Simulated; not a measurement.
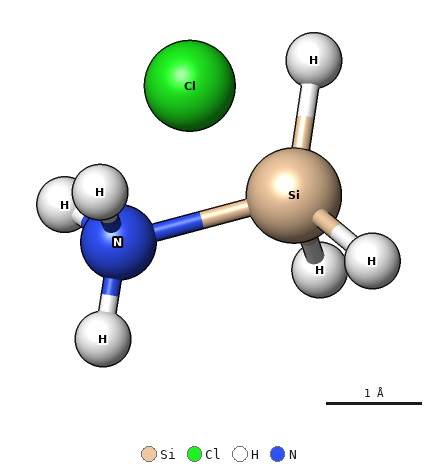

The structure as given in the input (ball-and-stick view, seen at a tilt). Bond lengths as drawn: H–N 1.03 to 1.11 Å, H–Si 1.49 to 1.53 Å and N–Si 1.91 Å.

**Run report: SiNH6Cl, molecular dynamics (part 1 of 3)**

SiNH6Cl, computed with RKS PBE-D4/def2-SVP.

It belongs to a series of runs on one base structure; here: dynamics from the highest image of the converged band.

Input file:
```yaml
crystal:
  periodic: [false, false, false]
  atoms:
    - { symbol: Si, position_ang: [-0.299166, 0.071064, -0.105918] }
    - { symbol: Cl, position_ang: [0.215257, 0.675177, 2.477613] }
    - { symbol: H, position_ang: [0.740326, -0.967536, 0.14309] }
    - { symbol: H, position_ang: [0.020906, 1.514594, -0.296066] }
    - { symbol: H, position_ang: [-0.931107, -0.344878, -1.431626] }
    - { symbol: "N", position_ang: [-1.882808, -0.223967, 0.926409] }
    - { symbol: H, position_ang: [-2.251409, -1.18546, 0.864954] }
    - { symbol: H, position_ang: [-2.644522, 0.431941, 0.695663] }
    - { symbol: H, position_ang: [-1.417976, 0.029065, 1.900881] }
basis:
  gaussian: { orbitals: def2-SVP }
hamiltonian:
  xc: pbe
  dispersion: d4
md:
  timestep: 0.5
  n_steps: 200
  ensemble: nve
  temperature: 300.0
  initial_velocities: maxwell_boltzmann
  seed: 8284
```

Run on 2 threads of Arm Neoverse V1, 24 GiB of memory available, shared host.

Command:
```bash
dft run input.yaml --threads 2 --pin off --max-ram 3072MiB --backend cpu --events-out ev --progress --plain --runs-dir out
```

What the program printed:
```
Engine: dft, aarch64-unknown-linux-gnu
Functional definition: PBE
  parameter kappa = 0.804
  parameter beta = 0.06672455060314922
  exchange = pbe_x(kappa = kappa, mu = beta*pi^2/3)
  correlation = pbe_c(beta = beta)
911 factors; their error is unknown
mean field evaluation 1: about -21964.5919 eV, gradient 4.9e1 eV
mean field evaluation 2: about -21956.6573 eV, gradient 7.6e1 eV
mean field evaluation 4: about -21969.4327 eV, gradient 3.8e0 eV
mean field evaluation 8: about -21969.4709 eV, gradient 3.2e-2 eV
mean field evaluation 16: about -21969.4101 eV, gradient 2.1e-5 eV
mean field -21969.41009464 eV, -807.3609295770 hartree, gradient 2.1e-5 eV, S^2 0.000000; 0 other end points of the search recorded, 0 dependent functions left out
the calculation of the forces begins
reference -21969.41012588 eV, -807.3609307249 hartree; 22, 22 occupied and 58, 58 virtual orbitals, 911 factors
md step     0: t =     0.00 fs  T =   300.0 K  F+E_penalty+E_count = -21969.57607074 eV  E_kin = 0.271446 eV  conserved = -21969.30462474 eV  (25 SCF iters)
these checks for a lower state are left out or cut short: starts, cluster_reference, orbital_swaps, neighbouring_geometries, increment
911 factors; their error is unknown
mean field -21969.40352184 eV, -807.3606880312 hartree, gradient 7.4e-6 eV, S^2 0.000000; 0 other end points of the search recorded, 0 dependent functions left out
the calculation of the forces begins
reference -21969.40355301 eV, -807.3606891764 hartree; 22, 22 occupied and 58, 58 virtual orbitals, 911 factors
md step     1: t =     0.50 fs  T =   292.9 K  F+E_penalty+E_count = -21969.56952019 eV  E_kin = 0.265006 eV  conserved = -21969.30451455 eV  (28 SCF iters)
[... from here on the SCF iterations and repeated set-up lines of each step are left out, up to the last step ...]
md step     2: t =     1.00 fs  T =   273.0 K  F+E_penalty+E_count = -21969.55125199 eV  E_kin = 0.247027 eV  conserved = -21969.30422451 eV  (28 SCF iters)
md step     3: t =     1.50 fs  T =   245.2 K  F+E_penalty+E_count = -21969.52575579 eV  E_kin = 0.221906 eV  conserved = -21969.30384971 eV  (28 SCF iters)
md step     4: t =     2.00 fs  T =   215.9 K  F+E_penalty+E_count = -21969.49883181 eV  E_kin = 0.195310 eV  conserved = -21969.30352165 eV  (28 SCF iters)
md step     5: t =     2.50 fs  T =   190.4 K  F+E_penalty+E_count = -21969.47558141 eV  E_kin = 0.172238 eV  conserved = -21969.30334380 eV  (28 SCF iters)
md step     6: t =     3.00 fs  T =   171.9 K  F+E_penalty+E_count = -21969.45883747 eV  E_kin = 0.155501 eV  conserved = -21969.30333657 eV  (28 SCF iters)
md step     7: t =     3.50 fs  T =   160.7 K  F+E_penalty+E_count = -21969.44882061 eV  E_kin = 0.145380 eV  conserved = -21969.30344048 eV  (28 SCF iters)
md step     8: t =     4.00 fs  T =   155.2 K  F+E_penalty+E_count = -21969.44400078 eV  E_kin = 0.140434 eV  conserved = -21969.30356662 eV  (28 SCF iters)
md step     9: t =     4.50 fs  T =   153.4 K  F+E_penalty+E_count = -21969.44243307 eV  E_kin = 0.138782 eV  conserved = -21969.30365130 eV  (28 SCF iters)
md step    10: t =     5.00 fs  T =   153.7 K  F+E_penalty+E_count = -21969.44275449 eV  E_kin = 0.139077 eV  conserved = -21969.30367763 eV  (28 SCF iters)
md step    11: t =     5.50 fs  T =   155.6 K  F+E_penalty+E_count = -21969.44448497 eV  E_kin = 0.140819 eV  conserved = -21969.30366567 eV  (28 SCF iters)
md step    12: t =     6.00 fs  T =   159.3 K  F+E_penalty+E_count = -21969.44775448 eV  E_kin = 0.144105 eV  conserved = -21969.30364935 eV  (28 SCF iters)
md step    13: t =     6.50 fs  T =   164.8 K  F+E_penalty+E_count = -21969.45278682 eV  E_kin = 0.149127 eV  conserved = -21969.30365933 eV  (28 SCF iters)
md step    14: t =     7.00 fs  T =   172.1 K  F+E_penalty+E_count = -21969.45941877 eV  E_kin = 0.155706 eV  conserved = -21969.30371280 eV  (28 SCF iters)
md step    15: t =     7.50 fs  T =   180.1 K  F+E_penalty+E_count = -21969.46681384 eV  E_kin = 0.163002 eV  conserved = -21969.30381164 eV  (28 SCF iters)
md step    16: t =     8.00 fs  T =   187.3 K  F+E_penalty+E_count = -21969.47342635 eV  E_kin = 0.169485 eV  conserved = -21969.30394137 eV  (28 SCF iters)
md step    17: t =     8.50 fs  T =   191.4 K  F+E_penalty+E_count = -21969.47723730 eV  E_kin = 0.173165 eV  conserved = -21969.30407211 eV  (26 SCF iters)
md step    18: t =     9.00 fs  T =   190.2 K  F+E_penalty+E_count = -21969.47625793 eV  E_kin = 0.172100 eV  conserved = -21969.30415840 eV  (28 SCF iters)
md step    19: t =     9.50 fs  T =   182.5 K  F+E_penalty+E_count = -21969.46926099 eV  E_kin = 0.165114 eV  conserved = -21969.30414742 eV  (28 SCF iters)
md step    20: t =    10.00 fs  T =   168.6 K  F+E_penalty+E_count = -21969.45658294 eV  E_kin = 0.152580 eV  conserved = -21969.30400275 eV  (28 SCF iters)
md step    21: t =    10.50 fs  T =   151.3 K  F+E_penalty+E_count = -21969.44065308 eV  E_kin = 0.136920 eV  conserved = -21969.30373283 eV  (29 SCF iters)
md step    22: t =    11.00 fs  T =   135.3 K  F+E_penalty+E_count = -21969.42580170 eV  E_kin = 0.122389 eV  conserved = -21969.30341319 eV  (29 SCF iters)
md step    23: t =    11.50 fs  T =   125.9 K  F+E_penalty+E_count = -21969.41704616 eV  E_kin = 0.113873 eV  conserved = -21969.30317271 eV  (29 SCF iters)
md step    24: t =    12.00 fs  T =   127.1 K  F+E_penalty+E_count = -21969.41811143 eV  E_kin = 0.114981 eV  conserved = -21969.30313081 eV  (28 SCF iters)
md step    25: t =    12.50 fs  T =   139.6 K  F+E_penalty+E_count = -21969.42963106 eV  E_kin = 0.126310 eV  conserved = -21969.30332140 eV  (28 SCF iters)
md step    26: t =    13.00 fs  T =   160.2 K  F+E_penalty+E_count = -21969.44864004 eV  E_kin = 0.144972 eV  conserved = -21969.30366770 eV  (28 SCF iters)
md step    27: t =    13.50 fs  T =   183.2 K  F+E_penalty+E_count = -21969.46974462 eV  E_kin = 0.165719 eV  conserved = -21969.30402587 eV  (29 SCF iters)
md step    28: t =    14.00 fs  T =   202.3 K  F+E_penalty+E_count = -21969.48729860 eV  E_kin = 0.183031 eV  conserved = -21969.30426785 eV  (29 SCF iters)
md step    29: t =    14.50 fs  T =   213.4 K  F+E_penalty+E_count = -21969.49738814 eV  E_kin = 0.193054 eV  conserved = -21969.30433462 eV  (29 SCF iters)
md step    30: t =    15.00 fs  T =   215.0 K  F+E_penalty+E_count = -21969.49879707 eV  E_kin = 0.194556 eV  conserved = -21969.30424078 eV  (29 SCF iters)
md step    31: t =    15.50 fs  T =   208.7 K  F+E_penalty+E_count = -21969.49284316 eV  E_kin = 0.188797 eV  conserved = -21969.30404631 eV  (29 SCF iters)
md step    32: t =    16.00 fs  T =   197.4 K  F+E_penalty+E_count = -21969.48247904 eV  E_kin = 0.178654 eV  conserved = -21969.30382462 eV  (29 SCF iters)
md step    33: t =    16.50 fs  T =   185.1 K  F+E_penalty+E_count = -21969.47115252 eV  E_kin = 0.167514 eV  conserved = -21969.30363805 eV  (29 SCF iters)
md step    34: t =    17.00 fs  T =   174.9 K  F+E_penalty+E_count = -21969.46179866 eV  E_kin = 0.158270 eV  conserved = -21969.30352884 eV  (28 SCF iters)
md step    35: t =    17.50 fs  T =   168.7 K  F+E_penalty+E_count = -21969.45615024 eV  E_kin = 0.152636 eV  conserved = -21969.30351468 eV  (28 SCF iters)
md step    36: t =    18.00 fs  T =   166.7 K  F+E_penalty+E_count = -21969.45444607 eV  E_kin = 0.150858 eV  conserved = -21969.30358784 eV  (26 SCF iters)
md step    37: t =    18.50 fs  T =   167.8 K  F+E_penalty+E_count = -21969.45555813 eV  E_kin = 0.151842 eV  conserved = -21969.30371615 eV  (28 SCF iters)
md step    38: t =    19.00 fs  T =   169.8 K  F+E_penalty+E_count = -21969.45752325 eV  E_kin = 0.153679 eV  conserved = -21969.30384472 eV  (28 SCF iters)
md step    39: t =    19.50 fs  T =   170.7 K  F+E_penalty+E_count = -21969.45840846 eV  E_kin = 0.154498 eV  conserved = -21969.30391081 eV  (28 SCF iters)
md step    40: t =    20.00 fs  T =   169.6 K  F+E_penalty+E_count = -21969.45728247 eV  E_kin = 0.153414 eV  conserved = -21969.30386883 eV  (28 SCF iters)
md step    41: t =    20.50 fs  T =   167.1 K  F+E_penalty+E_count = -21969.45488671 eV  E_kin = 0.151163 eV  conserved = -21969.30372326 eV  (28 SCF iters)
md step    42: t =    21.00 fs  T =   165.7 K  F+E_penalty+E_count = -21969.45351858 eV  E_kin = 0.149973 eV  conserved = -21969.30354603 eV  (29 SCF iters)
md step    43: t =    21.50 fs  T =   168.5 K  F+E_penalty+E_count = -21969.45590415 eV  E_kin = 0.152454 eV  conserved = -21969.30345037 eV  (29 SCF iters)
md step    44: t =    22.00 fs  T =   176.8 K  F+E_penalty+E_count = -21969.46348131 eV  E_kin = 0.159958 eV  conserved = -21969.30352355 eV  (28 SCF iters)
md step    45: t =    22.50 fs  T =   189.4 K  F+E_penalty+E_count = -21969.47510059 eV  E_kin = 0.171338 eV  conserved = -21969.30376272 eV  (29 SCF iters)
md step    46: t =    23.00 fs  T =   202.2 K  F+E_penalty+E_count = -21969.48706806 eV  E_kin = 0.182996 eV  conserved = -21969.30407216 eV  (29 SCF iters)
md step    47: t =    23.50 fs  T =   210.3 K  F+E_penalty+E_count = -21969.49459047 eV  E_kin = 0.190271 eV  conserved = -21969.30431985 eV  (28 SCF iters)
md step    48: t =    24.00 fs  T =   209.3 K  F+E_penalty+E_count = -21969.49378831 eV  E_kin = 0.189382 eV  conserved = -21969.30440681 eV  (28 SCF iters)
md step    49: t =    24.50 fs  T =   197.7 K  F+E_penalty+E_count = -21969.48323130 eV  E_kin = 0.178926 eV  conserved = -21969.30430536 eV  (28 SCF iters)
md step    50: t =    25.00 fs  T =   177.2 K  F+E_penalty+E_count = -21969.46441212 eV  E_kin = 0.160359 eV  conserved = -21969.30405358 eV  (29 SCF iters)
md step    51: t =    25.50 fs  T =   151.9 K  F+E_penalty+E_count = -21969.44119344 eV  E_kin = 0.137464 eV  conserved = -21969.30372935 eV  (29 SCF iters)
md step    52: t =    26.00 fs  T =   127.3 K  F+E_penalty+E_count = -21969.41860936 eV  E_kin = 0.115188 eV  conserved = -21969.30342125 eV  (29 SCF iters)
md step    53: t =    26.50 fs  T =   108.6 K  F+E_penalty+E_count = -21969.40147107 eV  E_kin = 0.098265 eV  conserved = -21969.30320599 eV  (29 SCF iters)
md step    54: t =    27.00 fs  T =    99.5 K  F+E_penalty+E_count = -21969.39314604 eV  E_kin = 0.090013 eV  conserved = -21969.30313323 eV  (29 SCF iters)
md step    55: t =    27.50 fs  T =   101.2 K  F+E_penalty+E_count = -21969.39477103 eV  E_kin = 0.091557 eV  conserved = -21969.30321449 eV  (26 SCF iters)
md step    56: t =    28.00 fs  T =   112.3 K  F+E_penalty+E_count = -21969.40506563 eV  E_kin = 0.101643 eV  conserved = -21969.30342218 eV  (29 SCF iters)
md step    57: t =    28.50 fs  T =   129.4 K  F+E_penalty+E_count = -21969.42079003 eV  E_kin = 0.117100 eV  conserved = -21969.30369041 eV  (29 SCF iters)
md step    58: t =    29.00 fs  T =   147.9 K  F+E_penalty+E_count = -21969.43778387 eV  E_kin = 0.133852 eV  conserved = -21969.30393144 eV  (29 SCF iters)
md step    59: t =    29.50 fs  T =   163.9 K  F+E_penalty+E_count = -21969.45233782 eV  E_kin = 0.148276 eV  conserved = -21969.30406192 eV  (29 SCF iters)
md step    60: t =    30.00 fs  T =   175.1 K  F+E_penalty+E_count = -21969.46247042 eV  E_kin = 0.158432 eV  conserved = -21969.30403874 eV  (29 SCF iters)
md step    61: t =    30.50 fs  T =   182.0 K  F+E_penalty+E_count = -21969.46855587 eV  E_kin = 0.164666 eV  conserved = -21969.30388972 eV  (28 SCF iters)
md step    62: t =    31.00 fs  T =   187.0 K  F+E_penalty+E_count = -21969.47286956 eV  E_kin = 0.169159 eV  conserved = -21969.30371073 eV  (28 SCF iters)
md step    63: t =    31.50 fs  T =   192.9 K  F+E_penalty+E_count = -21969.47812479 eV  E_kin = 0.174510 eV  conserved = -21969.30361480 eV  (28 SCF iters)
md step    64: t =    32.00 fs  T =   201.3 K  F+E_penalty+E_count = -21969.48576095 eV  E_kin = 0.182097 eV  conserved = -21969.30366369 eV  (28 SCF iters)
md step    65: t =    32.50 fs  T =   211.3 K  F+E_penalty+E_count = -21969.49502087 eV  E_kin = 0.191193 eV  conserved = -21969.30382818 eV  (28 SCF iters)
md step    66: t =    33.00 fs  T =   220.3 K  F+E_penalty+E_count = -21969.50337880 eV  E_kin = 0.199364 eV  conserved = -21969.30401510 eV  (28 SCF iters)
md step    67: t =    33.50 fs  T =   225.3 K  F+E_penalty+E_count = -21969.50794606 eV  E_kin = 0.203817 eV  conserved = -21969.30412883 eV  (28 SCF iters)
md step    68: t =    34.00 fs  T =   224.2 K  F+E_penalty+E_count = -21969.50693629 eV  E_kin = 0.202816 eV  conserved = -21969.30412050 eV  (28 SCF iters)
md step    69: t =    34.50 fs  T =   217.1 K  F+E_penalty+E_count = -21969.50043876 eV  E_kin = 0.196439 eV  conserved = -21969.30400000 eV  (28 SCF iters)
md step    70: t =    35.00 fs  T =   206.1 K  F+E_penalty+E_count = -21969.49030540 eV  E_kin = 0.186491 eV  conserved = -21969.30381467 eV  (28 SCF iters)
md step    71: t =    35.50 fs  T =   194.3 K  F+E_penalty+E_count = -21969.47942690 eV  E_kin = 0.175802 eV  conserved = -21969.30362517 eV  (28 SCF iters)
md step    72: t =    36.00 fs  T =   184.9 K  F+E_penalty+E_count = -21969.47079255 eV  E_kin = 0.167310 eV  conserved = -21969.30348294 eV  (28 SCF iters)
md step    73: t =    36.50 fs  T =   180.4 K  F+E_penalty+E_count = -21969.46665872 eV  E_kin = 0.163236 eV  conserved = -21969.30342310 eV  (29 SCF iters)
md step    74: t =    37.00 fs  T =   181.8 K  F+E_penalty+E_count = -21969.46798143 eV  E_kin = 0.164520 eV  conserved = -21969.30346097 eV  (26 SCF iters)
md step    75: t =    37.50 fs  T =   188.5 K  F+E_penalty+E_count = -21969.47418125 eV  E_kin = 0.170593 eV  conserved = -21969.30358786 eV  (27 SCF iters)
md step    76: t =    38.00 fs  T =   198.4 K  F+E_penalty+E_count = -21969.48328726 eV  E_kin = 0.179516 eV  conserved = -21969.30377082 eV  (28 SCF iters)
md step    77: t =    38.50 fs  T =   208.4 K  F+E_penalty+E_count = -21969.49248038 eV  E_kin = 0.188527 eV  conserved = -21969.30395350 eV  (29 SCF iters)
md step    78: t =    39.00 fs  T =   215.4 K  F+E_penalty+E_count = -21969.49899111 eV  E_kin = 0.194923 eV  conserved = -21969.30406814 eV  (29 SCF iters)
md step    79: t =    39.50 fs  T =   217.8 K  F+E_penalty+E_count = -21969.50113988 eV  E_kin = 0.197076 eV  conserved = -21969.30406364 eV  (29 SCF iters)
md step    80: t =    40.00 fs  T =   215.7 K  F+E_penalty+E_count = -21969.49910248 eV  E_kin = 0.195168 eV  conserved = -21969.30393453 eV  (29 SCF iters)
md step    81: t =    40.50 fs  T =   211.3 K  F+E_penalty+E_count = -21969.49494203 eV  E_kin = 0.191203 eV  conserved = -21969.30373930 eV  (29 SCF iters)
md step    82: t =    41.00 fs  T =   207.9 K  F+E_penalty+E_count = -21969.49168890 eV  E_kin = 0.188112 eV  conserved = -21969.30357718 eV  (27 SCF iters)
md step    83: t =    41.50 fs  T =   208.1 K  F+E_penalty+E_count = -21969.49182240 eV  E_kin = 0.188288 eV  conserved = -21969.30353433 eV  (27 SCF iters)
md step    84: t =    42.00 fs  T =   212.6 K  F+E_penalty+E_count = -21969.49597980 eV  E_kin = 0.192350 eV  conserved = -21969.30362998 eV  (27 SCF iters)
md step    85: t =    42.50 fs  T =   219.8 K  F+E_penalty+E_count = -21969.50267479 eV  E_kin = 0.198868 eV  conserved = -21969.30380685 eV  (27 SCF iters)
md step    86: t =    43.00 fs  T =   226.8 K  F+E_penalty+E_count = -21969.50916682 eV  E_kin = 0.205198 eV  conserved = -21969.30396898 eV  (27 SCF iters)
md step    87: t =    43.50 fs  T =   230.8 K  F+E_penalty+E_count = -21969.51291454 eV  E_kin = 0.208877 eV  conserved = -21969.30403800 eV  (27 SCF iters)
md step    88: t =    44.00 fs  T =   230.7 K  F+E_penalty+E_count = -21969.51277763 eV  E_kin = 0.208786 eV  conserved = -21969.30399156 eV  (27 SCF iters)
md step    89: t =    44.50 fs  T =   227.1 K  F+E_penalty+E_count = -21969.50939224 eV  E_kin = 0.205529 eV  conserved = -21969.30386297 eV  (27 SCF iters)
md step    90: t =    45.00 fs  T =   222.1 K  F+E_penalty+E_count = -21969.50467606 eV  E_kin = 0.200959 eV  conserved = -21969.30371703 eV  (27 SCF iters)
md step    91: t =    45.50 fs  T =   218.0 K  F+E_penalty+E_count = -21969.50084324 eV  E_kin = 0.197230 eV  conserved = -21969.30361319 eV  (27 SCF iters)
md step    92: t =    46.00 fs  T =   216.5 K  F+E_penalty+E_count = -21969.49947901 eV  E_kin = 0.195898 eV  conserved = -21969.30358148 eV  (27 SCF iters)
md step    93: t =    46.50 fs  T =   218.2 K  F+E_penalty+E_count = -21969.50105659 eV  E_kin = 0.197437 eV  conserved = -21969.30361932 eV  (26 SCF iters)
md step    94: t =    47.00 fs  T =   222.4 K  F+E_penalty+E_count = -21969.50496353 eV  E_kin = 0.201262 eV  conserved = -21969.30370129 eV  (27 SCF iters)
md step    95: t =    47.50 fs  T =   227.8 K  F+E_penalty+E_count = -21969.50988030 eV  E_kin = 0.206084 eV  conserved = -21969.30379609 eV  (27 SCF iters)
md step    96: t =    48.00 fs  T =   232.6 K  F+E_penalty+E_count = -21969.51429960 eV  E_kin = 0.210430 eV  conserved = -21969.30386984 eV  (27 SCF iters)
md step    97: t =    48.50 fs  T =   235.6 K  F+E_penalty+E_count = -21969.51708242 eV  E_kin = 0.213191 eV  conserved = -21969.30389141 eV  (27 SCF iters)
md step    98: t =    49.00 fs  T =   236.6 K  F+E_penalty+E_count = -21969.51795864 eV  E_kin = 0.214118 eV  conserved = -21969.30384068 eV  (27 SCF iters)
md step    99: t =    49.50 fs  T =   236.6 K  F+E_penalty+E_count = -21969.51781504 eV  E_kin = 0.214089 eV  conserved = -21969.30372560 eV  (27 SCF iters)
md step   100: t =    50.00 fs  T =   237.5 K  F+E_penalty+E_count = -21969.51852560 eV  E_kin = 0.214932 eV  conserved = -21969.30359344 eV  (27 SCF iters)
md step   101: t =    50.50 fs  T =   241.7 K  F+E_penalty+E_count = -21969.52219045 eV  E_kin = 0.218673 eV  conserved = -21969.30351758 eV  (27 SCF iters)
md step   102: t =    51.00 fs  T =   250.3 K  F+E_penalty+E_count = -21969.53000865 eV  E_kin = 0.226452 eV  conserved = -21969.30355666 eV  (27 SCF iters)
md step   103: t =    51.50 fs  T =   262.7 K  F+E_penalty+E_count = -21969.54139184 eV  E_kin = 0.237678 eV  conserved = -21969.30371424 eV  (27 SCF iters)
md step   104: t =    52.00 fs  T =   276.3 K  F+E_penalty+E_count = -21969.55392955 eV  E_kin = 0.250002 eV  conserved = -21969.30392776 eV  (27 SCF iters)
md step   105: t =    52.50 fs  T =   287.6 K  F+E_penalty+E_count = -21969.56435149 eV  E_kin = 0.260251 eV  conserved = -21969.30410002 eV  (28 SCF iters)
md step   106: t =    53.00 fs  T =   293.8 K  F+E_penalty+E_count = -21969.57001179 eV  E_kin = 0.265860 eV  conserved = -21969.30415179 eV  (28 SCF iters)
md step   107: t =    53.50 fs  T =   294.0 K  F+E_penalty+E_count = -21969.57010914 eV  E_kin = 0.266047 eV  conserved = -21969.30406221 eV  (28 SCF iters)
md step   108: t =    54.00 fs  T =   289.7 K  F+E_penalty+E_count = -21969.56601593 eV  E_kin = 0.262138 eV  conserved = -21969.30387813 eV  (28 SCF iters)
```
